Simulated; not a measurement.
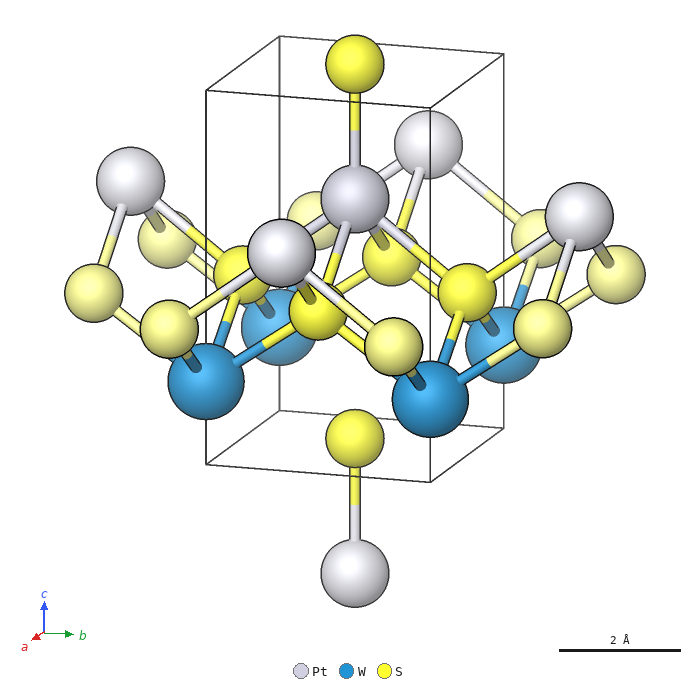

Ball-and-stick representation of a periodic structure, projected slightly off an axis. The lines enclose the conventional unit cell; boundary atoms appear with their images. Neighbours across the faces are drawn wherever a bond reaches them, in fainter colours. Cell: a = 3.91 Å, b = 3.91 Å, c = 6.38 Å, α = 90.00°, β = 90.00°, γ = 90.00°.

Origin of the cell: a structure type filled with these elements by a generator (whether the compound takes this form wasn't checked). Earlier steps of the study, as a rule a relaxation of our own, may have changed the cell and positions, so they can lie some per cent off the listed ones. It was the input of a calculation with the program.

Question: In words:

Answer: The stoichiometry is PtWS3. It belongs to space group P4mm (No. 99) and has a primitive tetragonal lattice. The cell has 5 atoms, namely 1 Pt, 1 W, 3 S. From the bonds in the picture, the coordination numbers come out as Pt 5, W 4 and S 1 to 4 (mean 3.0).

The calculation used an electronic-structure code, DFT PBE, scalar-relativistic, plane waves, PAW, with plane waves up to 420 eV, Brillouin-zone sampling on a 10×10×6 mesh, Gaussian smearing of 0.1 eV, no spin polarisation.

Question: Classify it as metallic or gapped, with the value.

Answer: A metal: bands cross the Fermi level.

Question: How charged are the atoms, by the Bader scheme?

Answer: Pt +0.18 e; W +1.32 e; S -0.72 to -0.39 e.

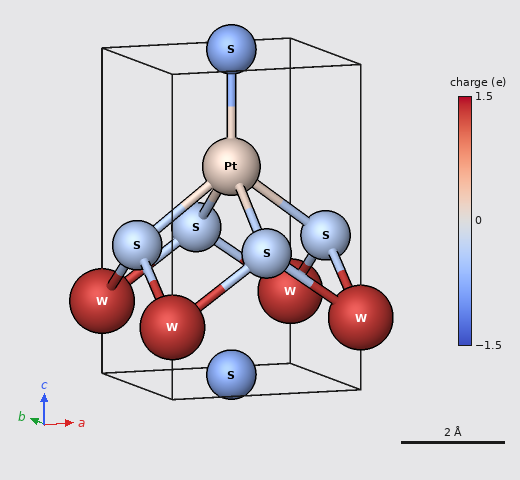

The atoms coloured by those charges. The run's cell of 5 atoms is drawn.

Question: Does the calculation find this structure at rest?

Answer: Yes. The largest force is 0.01 eV/Å. The pressure is 0.0 GPa, close to zero.

Run time: the PBE single point behind this (5 atoms in its input) took 4.1 min on one thread of Intel Xeon at 2.5 GHz (Skylake/Cascade Lake), with a peak memory of 0.63 GiB. The command was `dft run input.yaml --threads 1 --pin off --max-ram 2560MiB --backend cpu --events-out ev --progress --plain --runs-dir out`. The host was shared with other jobs. The program was a development build.
